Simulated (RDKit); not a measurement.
**Geometry relaxation, with input and output: C₂H₆OSi**

- system: C₂H₆OSi, SMILES C[SiH]1CO1
- method: UFF (RDKit 2026.09.1)

The geometry comes from this level: GFN2-xTB.

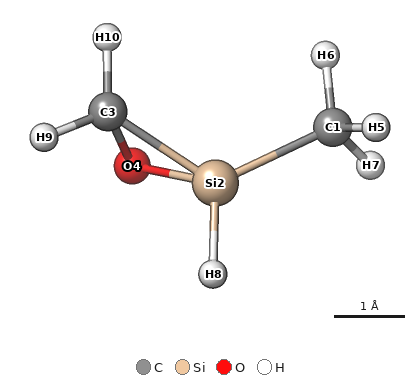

Fig. 1: The input geometry (ball-and-stick view, seen at a tilt; atoms are numbered from 1 in the order of the input). Bond lengths as drawn: C–H 1.08 to 1.09 Å, C–O 1.47 Å, C–Si 1.85 to 1.89 Å, H–Si 1.45 Å and O–Si 1.64 Å.

Key numbers

- outcome: converged
- total energy: 0.367036 hartree
- hardware: 1 thread of Intel Xeon (Sapphire Rapids), 64 GiB of memory available, shared host
- peak memory: 0.073 GiB

The input (job.py)
```python
import json
import numpy as np
from rdkit import Chem
from rdkit.Chem import AllChem

m = Chem.MolFromMolFile("mol.sdf", removeHs=False)
symbols = [a.GetSymbol() for a in m.GetAtoms()]
start = m.GetConformer().GetPositions().copy()

ff = AllChem.UFFGetMoleculeForceField(m)
e0 = ff.CalcEnergy()
print(f"start   E = {e0:.5f} kcal/mol")
path, flag, n = [], 1, 0
while flag and n < 2000:
    flag = ff.Minimize(maxIts=20, forceTol=0.0001)
    n += 20
    path.append((n, ff.CalcEnergy(), m.GetConformer().GetPositions().tolist()))
    print(f"{n:5d}   E = {path[-1][1]:.5f} kcal/mol")
print("converged" if flag == 0 else "iteration limit reached")
final = m.GetConformer().GetPositions()
for a, p in zip(symbols, final):
    print(f"{a:<2} {p[0]:11.5f} {p[1]:11.5f} {p[2]:11.5f}")
print(f"energy gained {e0 - path[-1][1]:.4f} kcal/mol")
json.dump(dict(symbols=symbols, start=start.tolist(), start_energy=e0, energy=path[-1][1], final=final.tolist(), path=path, success=flag == 0), open("results.json", "w"))
```

File mol.sdf
```

     RDKit          3D

 10 10  0  0  0  0  0  0  0  0999 V2000
   -1.0616    1.1897   -0.0636 C   0  0  0  0  0  0  0  0  0  0  0  0
    0.2383   -0.0611   -0.6124 Si  0  0  1  0  0  4  0  0  0  0  0  0
    1.0915   -1.1491    0.6104 C   0  0  0  0  0  0  0  0  0  0  0  0
   -0.0136   -1.6406   -0.2307 O   0  0  0  0  0  0  0  0  0  0  0  0
   -0.6849    2.2055   -0.1328 H   0  0  0  0  0  0  0  0  0  0  0  0
   -1.3730    1.0139    0.9628 H   0  0  0  0  0  0  0  0  0  0  0  0
   -1.9456    1.1238   -0.6918 H   0  0  0  0  0  0  0  0  0  0  0  0
    0.9053    0.1480   -1.8836 H   0  0  0  0  0  0  0  0  0  0  0  0
    2.0144   -1.6621    0.3831 H   0  0  0  0  0  0  0  0  0  0  0  0
    0.8292   -1.1680    1.6585 H   0  0  0  0  0  0  0  0  0  0  0  0
  2  1  1  0
  3  2  1  0
  4  3  1  0
  4  2  1  0
  5  1  1  0
  6  1  1  0
  7  1  1  0
  2  8  1  6
  9  3  1  0
 10  3  1  0
M  END
$$$$
```

Command:
```bash
python job.py
```

Log
```
start   E = 246.20475 kcal/mol
   20   E = 230.48986 kcal/mol
   40   E = 230.37029 kcal/mol
   60   E = 230.32976 kcal/mol
   80   E = 230.32001 kcal/mol
  100   E = 230.31880 kcal/mol
  120   E = 230.31865 kcal/mol
  140   E = 230.31863 kcal/mol
converged
C     -1.01251     1.15431    -0.01414
Si     0.42733     0.11244    -0.58553
C      0.99252    -1.18894     0.58869
O      0.02561    -1.58026    -0.29639
H     -0.84593     2.20926    -0.31376
H     -1.10031     1.09319     1.09008
H     -1.94696     0.78054    -0.48072
H      0.88861     0.20412    -1.97844
H      1.97078    -1.66200     0.36561
H      0.60085    -1.12265     1.62452
energy gained 15.8861 kcal/mol
```

Trajectory as extended XYZ (Å, eV, eV/Å), 7 frames, from step=20 to step=140
```
10
Properties=species:S:1:pos:R:3 step=20 energy=9.99499
C    -1.0164    1.1512   -0.0251
Si    0.3920    0.0759   -0.6150
C     1.0290   -1.1498    0.6006
O     0.0234   -1.5990   -0.2104
H    -0.7258    2.2220   -0.1015
H    -1.2548    0.9094    1.0310
H    -1.9156    0.9542   -0.6480
H     0.7778    0.0920   -2.0326
H     2.0042   -1.6154    0.3512
H     0.6863   -1.0404    1.6497
10
Properties=species:S:1:pos:R:3 step=40 energy=9.98980
C    -1.0182    1.1505   -0.0186
Si    0.4048    0.0921   -0.6011
C     1.0125   -1.1717    0.5916
O     0.0149   -1.5913   -0.2477
H    -0.7892    2.2207   -0.2147
H    -1.1768    0.9984    1.0719
H    -1.9405    0.8660   -0.5710
H     0.8539    0.1587   -1.9987
H     1.9836   -1.6535    0.3529
H     0.6549   -1.0699    1.6354
10
Properties=species:S:1:pos:R:3 step=60 energy=9.98804
C    -1.0131    1.1530   -0.0163
Si    0.4196    0.1040   -0.5930
C     0.9999   -1.1811    0.5916
O     0.0255   -1.5861   -0.2794
H    -0.8173    2.2167   -0.2692
H    -1.1318    1.0509    1.0837
H    -1.9443    0.8182   -0.5210
H     0.8650    0.1814   -1.9917
H     1.9788   -1.6505    0.3645
H     0.6176   -1.1065    1.6307
10
Properties=species:S:1:pos:R:3 step=80 energy=9.98762
C    -1.0131    1.1543   -0.0149
Si    0.4255    0.1112   -0.5867
C     0.9950   -1.1870    0.5890
O     0.0235   -1.5803   -0.2903
H    -0.8397    2.2121   -0.3023
H    -1.1100    1.0811    1.0883
H    -1.9459    0.7887   -0.4922
H     0.8850    0.1988   -1.9802
H     1.9712   -1.6631    0.3630
H     0.6085   -1.1157    1.6263
10
Properties=species:S:1:pos:R:3 step=100 energy=9.98757
C    -1.0126    1.1542   -0.0143
Si    0.4263    0.1114   -0.5865
C     0.9932   -1.1882    0.5890
O     0.0259   -1.5813   -0.2950
H    -0.8428    2.2100   -0.3093
H    -1.1033    1.0890    1.0896
H    -1.9469    0.7846   -0.4847
H     0.8863    0.2018   -1.9798
H     1.9718   -1.6604    0.3657
H     0.6022   -1.1211    1.6251
10
Properties=species:S:1:pos:R:3 step=120 energy=9.98756
C    -1.0125    1.1543   -0.0142
Si    0.4275    0.1126   -0.5854
C     0.9925   -1.1889    0.5887
O     0.0255   -1.5801   -0.2964
H    -0.8459    2.2093   -0.3136
H    -1.1004    1.0931    1.0900
H    -1.9469    0.7804   -0.4807
H     0.8886    0.2038   -1.9783
H     1.9707   -1.6620    0.3654
H     0.6009   -1.1226    1.6245
10
Properties=species:S:1:pos:R:3 step=140 energy=9.98756
C    -1.0125    1.1543   -0.0141
Si    0.4273    0.1124   -0.5855
C     0.9925   -1.1889    0.5887
O     0.0256   -1.5803   -0.2964
H    -0.8459    2.2093   -0.3138
H    -1.1003    1.0932    1.0901
H    -1.9470    0.7805   -0.4807
H     0.8886    0.2041   -1.9784
H     1.9708   -1.6620    0.3656
H     0.6008   -1.1226    1.6245
```

The RDKit run behind this (10 atoms in its input) took 0.18 s of wall time on one thread of Intel Xeon Platinum 8488C (Sapphire Rapids). The machine was shared with other jobs, which can slow a run.
